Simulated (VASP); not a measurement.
## Ag(110): what the settings do to the work function

Aim: find which settings matter for a slab model of Ag(110), and what they cost.

Method: PBEsol; plane waves and PAW (Ag), in the first sound run; inputs show where later runs differ, in VASP 6.6.1.

## Step 1: Set-up

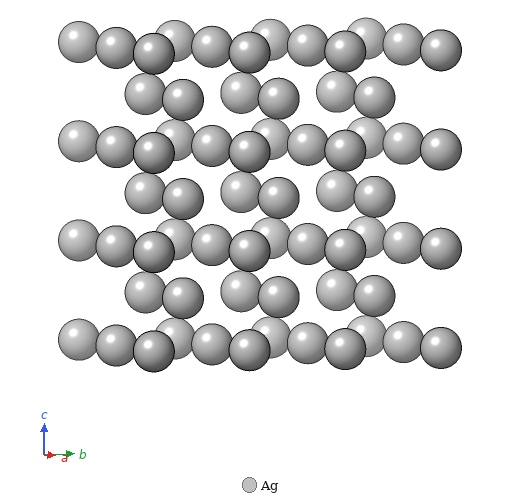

Start, viewed from the side, with the c axis up; silver light grey. 2×3×1 cells are drawn. Some periodic images of atoms are drawn too.

The cell holds 7 atoms: 7 Ag. Its edges and angles: a = 4.090 Å, b = 2.892 Å, c = 26.676 Å, α = 90.0°, β = 90.0°, γ = 90.0°. Vacuum lies along c.

Coordinates:

```cif
data_structure
_symmetry_space_group_name_H-M 'P 1'
_symmetry_Int_Tables_number 1
_cell_length_a 4.0900
_cell_length_b 2.8921
_cell_length_c 26.6762
_cell_angle_alpha 90.000
_cell_angle_beta 90.000
_cell_angle_gamma 90.000
_cell_volume 315.54
loop_
_atom_site_label
_atom_site_type_symbol
_atom_site_fract_x
_atom_site_fract_y
_atom_site_fract_z
_atom_site_occupancy
Ag1 Ag 0.00000 0.00000 0.33738 1
Ag2 Ag 0.50000 0.50000 0.39159 1
Ag3 Ag 0.00000 0.00000 0.44579 1
Ag4 Ag 0.50000 0.50000 0.50000 1
Ag5 Ag 0.00000 0.00000 0.55421 1
Ag6 Ag 0.50000 0.50000 0.60841 1
Ag7 Ag 0.00000 0.00000 0.66262 1
```

## Step 2: The base run

The base run sets the number that all others are held against.

INCAR

```
SYSTEM = Ag
PREC = Normal
ENCUT = 350
EDIFF = 1E-06
NELM = 120
ISMEAR = 1
SIGMA = 0.1
LREAL = .FALSE.
ALGO = Normal
GGA = PS
NBANDS = 47
LORBIT = 11
LWAVE = .FALSE.
LCHARG = .FALSE.
KPAR = 4
IDIPOL = 3
LDIPOL = .TRUE.
DIPOL = 0.5 0.5 0.5
LVHAR = .TRUE.
LVACPOTAV = .TRUE.
NEDOS = 1500
```

POSCAR

```
Ag
1.0
    4.0900000000      0.0000000000      0.0000000000
    0.0000000000      2.8920667351      0.0000000000
    0.0000000000      0.0000000000     26.6762002052
Ag
7
Direct
    0.0000000000      0.0000000000      0.3373793843
    0.5000000000      0.5000000000      0.3915862562
    0.0000000000      0.0000000000      0.4457931281
    0.5000000000      0.5000000000      0.5000000000
    0.0000000000      0.0000000000      0.5542068719
    0.5000000000      0.5000000000      0.6084137438
    0.0000000000      0.0000000000      0.6626206157
```

KPOINTS

```
Automatic mesh
0
Gamma
6 9 1
0 0 0
```

Potentials, in the order of the species: Ag (PBE family, release 64).

Command:

```
$ mpirun -np 4 vasp_std
```

Output:

```text
[banner, memory and clock lines left out]
running    4 mpi-ranks, on    1 nodes
 distrk:  each k-point on    1 cores,    4 groups
 distr:  one band on    1 cores,    1 groups

 POSCAR found type information on POSCAR Ag
 POSCAR found :  1 types and       7 ions
|                                                                             |
|               ----> ADVICE to this user running VASP <----                  |
|                                                                             |
|     You enforced a specific xc type in the INCAR file but a different       |
|     [... a line on the potential file left out ...]
|     I HOPE YOU KNOW WHAT YOU ARE DOING!                                     |
|                                                                             |

 LDA part: xc-table for (Slater+PW92), standard interpolation
 POSCAR, INCAR and KPOINTS ok, starting setup
 FFT: planning ... GRIDC
 FFT: planning ... GRID_SOFT
 FFT: planning ... GRID
 WAVECAR not read
 entering main loop
       N       E                     dE             d eps       ncg     rms          rms(c)
DAV:   1     0.401244947742E+03    0.40124E+03   -0.28923E+04  1928   0.103E+03
DAV:   2    -0.864326150663E+01   -0.40989E+03   -0.38721E+03  2143   0.258E+02
DAV:   3    -0.232959180268E+02   -0.14653E+02   -0.14365E+02  2112   0.492E+01
DAV:   4    -0.235100690872E+02   -0.21415E+00   -0.21404E+00  2240   0.613E+00
DAV:   5    -0.235139205944E+02   -0.38515E-02   -0.38511E-02  2225   0.796E-01    0.128E+01
DAV:   6    -0.214696658126E+02    0.20443E+01   -0.75727E+00  1943   0.169E+01    0.789E+00
DAV:   7    -0.213980749951E+02    0.71591E-01   -0.17430E-01  1994   0.258E+00    0.422E+00
DAV:   8    -0.213775098609E+02    0.20565E-01   -0.43194E-02  2007   0.310E+00    0.560E-01
DAV:   9    -0.213748148422E+02    0.26950E-02   -0.84458E-03  2090   0.143E+00    0.176E-01
DAV:  10    -0.213747355824E+02    0.79260E-04   -0.20206E-03  2078   0.473E-01    0.462E-02
DAV:  11    -0.213747027681E+02    0.32814E-04   -0.25293E-04  2045   0.177E-01    0.344E-02
DAV:  12    -0.213746366215E+02    0.66147E-04   -0.13825E-04  2023   0.918E-02    0.199E-02
DAV:  13    -0.213746694358E+02   -0.32814E-04   -0.50903E-05  2027   0.878E-02    0.139E-02
DAV:  14    -0.213747711145E+02   -0.10168E-03   -0.68537E-05  1937   0.600E-02    0.681E-03
DAV:  15    -0.213748550184E+02   -0.83904E-04   -0.11296E-05  1950   0.264E-02    0.536E-03
DAV:  16    -0.213749187355E+02   -0.63717E-04   -0.36022E-06  1383   0.102E-02    0.207E-03
DAV:  17    -0.213749544185E+02   -0.35683E-04   -0.14111E-06  1309   0.425E-03    0.186E-03
DAV:  18    -0.213749813866E+02   -0.26968E-04   -0.18903E-06  1304   0.566E-03    0.944E-04
DAV:  19    -0.213749865992E+02   -0.52126E-05   -0.22773E-07  1309   0.258E-03    0.446E-04
DAV:  20    -0.213749898031E+02   -0.32039E-05   -0.15997E-07  1267   0.280E-03    0.240E-04
DAV:  21    -0.213749924132E+02   -0.26101E-05   -0.70247E-08  1228   0.751E-04    0.197E-04
DAV:  22    -0.213749941657E+02   -0.17524E-05   -0.29607E-08  1214   0.811E-04    0.991E-05
DAV:  23    -0.213749952517E+02   -0.10860E-05   -0.18929E-08  1242   0.378E-04    0.662E-05
DAV:  24    -0.213749954744E+02   -0.22279E-06   -0.26221E-09  1150   0.138E-04
|                                                                             |
|           W    W    AA    RRRRR   N    N  II  N    N   GGGG   !!!           |
|           W    W   A  A   R    R  NN   N  II  NN   N  G    G  !!!           |
|           W    W  A    A  R    R  N N  N  II  N N  N  G       !!!           |
|           W WW W  AAAAAA  RRRRR   N  N N  II  N  N N  G  GGG   !            |
|           WW  WW  A    A  R   R   N   NN  II  N   NN  G    G                |
|           W    W  A    A  R    R  N    N  II  N    N   GGGG   !!!           |
|                                                                             |
|     Did not find any points to average over, which means that no vacuum     |
|     field-free region was found. Please increase the size of  your cell     |
|     in the dimension of the dipole correction to obtain accurate            |
|     workfunction values.                                                    |
|                                                                             |

   1 F= -.21374995E+02 E0= -.21374248E+02  d E =-.224144E-02
```

Elapsed: 75 s, on 4 MPI ranks of AMD EPYC 7571, shared host; peak memory 0.91 GiB.

Lines that name or quote the potential files are left out of all logs, and their timing lines are given in words.

Parts of OUTCAR (step 2):

```text
ion  position               nearest neighbor table
   1  0.000  0.000  0.337-   3 2.89   2 2.89   2 2.89   2 2.89   2 2.89
   2  0.500  0.500  0.392-   4 2.89   3 2.89   1 2.89   1 2.89   3 2.89   1 2.89   3 2.89   1 2.89
                             3 2.89
   3  0.000  0.000  0.446-   1 2.89   5 2.89   4 2.89   2 2.89   2 2.89   4 2.89   2 2.89   4 2.89
                             2 2.89   4 2.89
   4  0.500  0.500  0.500-   2 2.89   6 2.89   5 2.89   3 2.89   3 2.89   5 2.89   3 2.89   5 2.89
                             3 2.89   5 2.89
   5  0.000  0.000  0.554-   3 2.89   7 2.89   6 2.89   4 2.89   4 2.89   6 2.89   4 2.89   6 2.89
                             4 2.89   6 2.89
   6  0.500  0.500  0.608-   4 2.89   5 2.89   7 2.89   5 2.89   7 2.89   5 2.89   7 2.89   5 2.89
                             7 2.89
   7  0.000  0.000  0.663-   5 2.89   6 2.89   6 2.89   6 2.89   6 2.89

  LATTYP: Found a simple orthorhombic cell.
 ALAT       =     2.8920667351
 B/A-ratio  =     1.4142135624
 C/A-ratio  =     9.2239227683

 Subroutine GETGRP returns: Found  8 space group operations
 (whereof  8 operations were pure point group operations)

The static configuration has the point symmetry D_2h.

 Found     20 irreducible k-points:

   k-points           NKPTS =     20   k-points in BZ     NKDIM =     20   number of bands    NBANDS=     47

   dimension x,y,z NGX =    20 NGY =   14 NGZ =  126
   dimension x,y,z NGXF=    40 NGYF=   28 NGZF=  252

   ENCUT  =  350.0 eV  25.72 Ry    5.07 a.u.   6.24  4.41 40.69*2*pi/ulx,y,z

   NELECT =      77.0000    total number of electrons

 k-points in reciprocal lattice and weights: Automatic mesh
   0.00000000  0.00000000  0.00000000       0.019
   0.16666667  0.00000000  0.00000000       0.037
   0.33333333  0.00000000  0.00000000       0.037
   0.50000000  0.00000000  0.00000000       0.019
   0.00000000  0.11111111  0.00000000       0.037
   0.16666667  0.11111111  0.00000000       0.074
   0.33333333  0.11111111  0.00000000       0.074
   0.50000000  0.11111111  0.00000000       0.037
   0.00000000  0.22222222  0.00000000       0.037
[...]
0.33333333  0.44444444  0.00000000       0.074
   0.50000000  0.44444444  0.00000000       0.037

 dipolmoment           0.000000      0.000000     -0.000000 electrons x Angstroem

 average (electrostatic) potential at core
       1 -78.0866       2 -78.4232       3 -78.4484       4 -78.5070       5 -78.4484
       6 -78.4232       7 -78.0866

 E-fermi :   0.4991

 k-point     1 :       0.0000    0.0000    0.0000
  band No.  band energies     occupation
    ...
     35      -2.4469      2.00000
     36      -2.3549      2.00000
     37      -2.2581      2.00000
     38      -2.2351      2.00000
     39      -0.8607      2.00000
     40       0.9387     -0.00000
     41       2.7050      0.00000
     42       2.8738      0.00000
     43       4.3389      0.00000
     44       4.3717      0.00000
    ...

 k-point     2 :       0.1667    0.0000    0.0000
  band No.  band energies     occupation
    ...
     35      -2.4844      2.00000
     36      -2.3348      2.00000
     37      -2.3305      2.00000
     38      -2.2881      2.00000
     39      -0.7422      2.00000
     40       1.0434     -0.00000
     41       1.2282     -0.00000
     42       2.5545      0.00000
     43       3.0069      0.00000
     44       4.1068      0.00000
    ...

 k-point     3 :       0.3333    0.0000    0.0000
  band No.  band energies     occupation
    ...
     37      -2.3668      2.00000
     38      -2.1933      2.00000
     39      -1.0649      2.00000
     40      -0.3825      2.00000
     41       0.2786      2.00782
     42       1.3480     -0.00000
     43       1.8859     -0.00000
     44       2.6405      0.00000
     45       4.9675      0.00000
     46       5.4220      0.00000
    ...

  Total       -4.3985972     -5.2036910     -3.7099712     -0.0000000      0.0000000      0.0000000
  in kB      -22.3341378    -26.4220494    -18.8375983     -0.0000000      0.0000000      0.0000000
  external PRESSURE =     -22.5312618 kB  Pullay stress =       0.0000000 kB

  energy-cutoff  :      350.00
  volume of cell :      315.54
      direct lattice vectors                 reciprocal lattice vectors
     4.090000000  0.000000000  0.000000000     0.244498778  0.000000000  0.000000000
     0.000000000  2.892066735  0.000000000     0.000000000  0.345773487  0.000000000
     0.000000000  0.000000000 26.676200205     0.000000000  0.000000000  0.037486598

 POSITION                                       TOTAL-FORCE (eV/Angst)
 -----------------------------------------------------------------------------------
      0.00000      0.00000      9.00000         0.000000      0.000000      0.480360
      2.04500      1.44603     10.44603         0.000000      0.000000     -0.198466
      0.00000      0.00000     11.89207         0.000000      0.000000     -0.015721
      2.04500      1.44603     13.33810         0.000000      0.000000      0.000000
      0.00000      0.00000     14.78413         0.000000      0.000000      0.015721
      2.04500      1.44603     16.23017         0.000000      0.000000      0.198466
      0.00000      0.00000     17.67620         0.000000      0.000000     -0.480360
 -----------------------------------------------------------------------------------
    total drift:                                0.000000      0.000000      0.000000

  FREE ENERGIE OF THE ION-ELECTRON SYSTEM (eV)
  ---------------------------------------------------
  free  energy   TOTEN  =       -21.3749954744 eV

  energy  without entropy=      -21.3727540375  energy(sigma->0) =      -21.37424833

 vacuum level on the upper side and lower side of the slab         4.723         4.723

 total charge
# of ion       s       p       d       tot
------------------------------------------
    1        0.417   0.167   9.195   9.780
    2        0.410   0.277   9.146   9.833
    3        0.415   0.295   9.148   9.858
    4        0.411   0.303   9.140   9.854
    5        0.415   0.295   9.148   9.858
    6        0.410   0.277   9.146   9.833
    7        0.417   0.167   9.195   9.780
--------------------------------------------------
tot          2.894   1.783  64.120  68.796

[... 3 further parts left out ...]
```

This run has no spin polarisation. Its electron count is odd, so without a moment it is a metal by construction. The PAW data sets were made with PBE, which is usual practice but a small mismatch for other functionals.

Numbers from this step:

| Quantity | Value |
| --- | --- |
| electronic cycles | 24 |
| electrons | 77 |
| free energy (TOTEN) | -21.37 eV |
| energy at zero smearing | -21.37 eV |
| Fermi energy | 0.4991 eV |
| metallic | yes |
| dipole moment | 0, 0, 0 e·Å |
| vacuum levels | 4.723, 4.723 eV |
| work functions of the upper and lower face | 4.224, 4.224 eV |
| highest filled level below the vacuum | 4.224 eV |

The planar average of the electrostatic potential oscillates, so the rows of the table below give means over windows of 1.48 Å about each position, cut where the curve ends. Its maxima inside the range that stand out by 2 % of the span (Å: eV): 9.7: -6.14, 11.2: -6.35, 12.6: -6.29, 14.1: -6.29, 15.5: -6.35, 16.9: -6.14. Its minima: 9.0: -9.59, 10.5: -10.0, 11.9: -10.1, 13.3: -10.1, 14.8: -10.1, 16.2: -10.0, 17.7: -9.59.

Zero at the Fermi level. Planar average of the electrostatic potential against height; means over each step:

```
height (Å)  planar average of the electrostatic potential (eV)
      0.74                                                4.23
      2.22                                                4.23
      3.70                                                4.23
      5.18                                                4.22
      6.66                                                4.12
      8.14                                              -0.895
      9.62                                               -8.02
     11.10                                               -8.24
     12.58                                               -8.24
     14.06                                               -8.24
     15.54                                               -8.24
     17.02                                               -8.04
     18.50                                               -1.21
     19.98                                                4.11
     21.46                                                4.22
     22.94                                                4.23
     24.42                                                4.23
     25.90                                                4.23
```

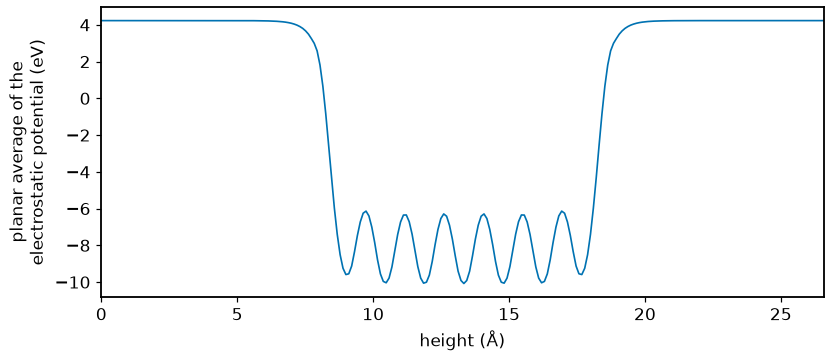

Planar average of the electrostatic potential against height.

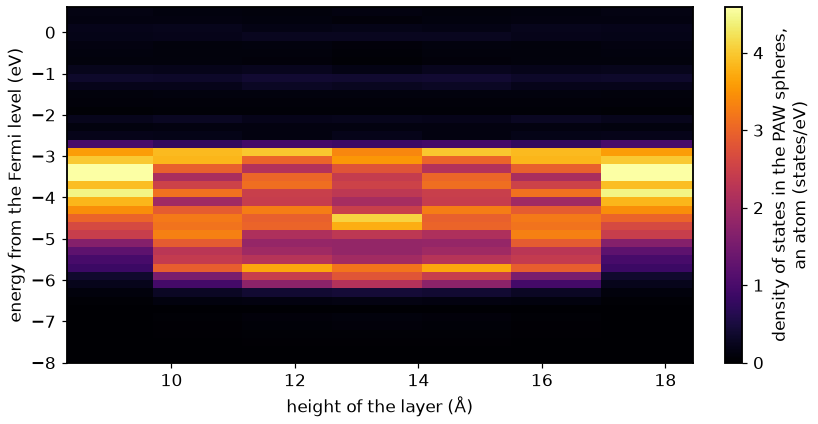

Density of states in the PAW spheres, an atom over height of the layer and energy from the Fermi level.

Force by atom:

| atom | x (eV/Å) | y (eV/Å) | z (eV/Å) | size |
| --- | --- | --- | --- | --- |
| Ag1 | 0.000 | 0.000 | 0.480 | 0.480 |
| Ag2 | 0.000 | 0.000 | -0.198 | 0.198 |
| Ag3 | 0.000 | 0.000 | -0.016 | 0.016 |
| Ag4 | 0.000 | 0.000 | 0.000 | 0.000 |
| Ag5 | 0.000 | 0.000 | 0.016 | 0.016 |
| Ag6 | 0.000 | 0.000 | 0.198 | 0.198 |
| Ag7 | 0.000 | 0.000 | -0.480 | 0.480 |

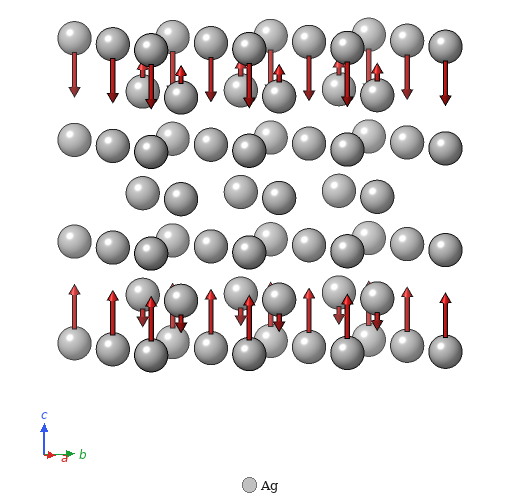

Force as arrows, the longest 0.480 eV/Å. 2×3×1 cells are drawn. Some periodic images of atoms are drawn too.

The highest filled level lies 4.22 eV below the vacuum at the upper face.

The map of layer states is cut here 0.5 eV above the Fermi level, so it leaves out the states above that.

(Continued in part 2 of 5.)

[Lines on the potential files, build, host, timing and source positions are cut from VASP's logs without a mark.]

[Logs are printed without paths, hosts, clocks, repeated set-up lines and the standing remarks that a program may print on its own settings, such as how far it seeks lower states.]

[Hosts, paths, dates, database ids (printed as entryN), source tags and the programs' standing remarks are cut or masked in the printed files.]

[Runs that stopped without an error message from VASP are left out.]

[In band tables of VASP the shares of atoms and orbitals are scaled to a sum of 1 inside the atoms' spheres.]
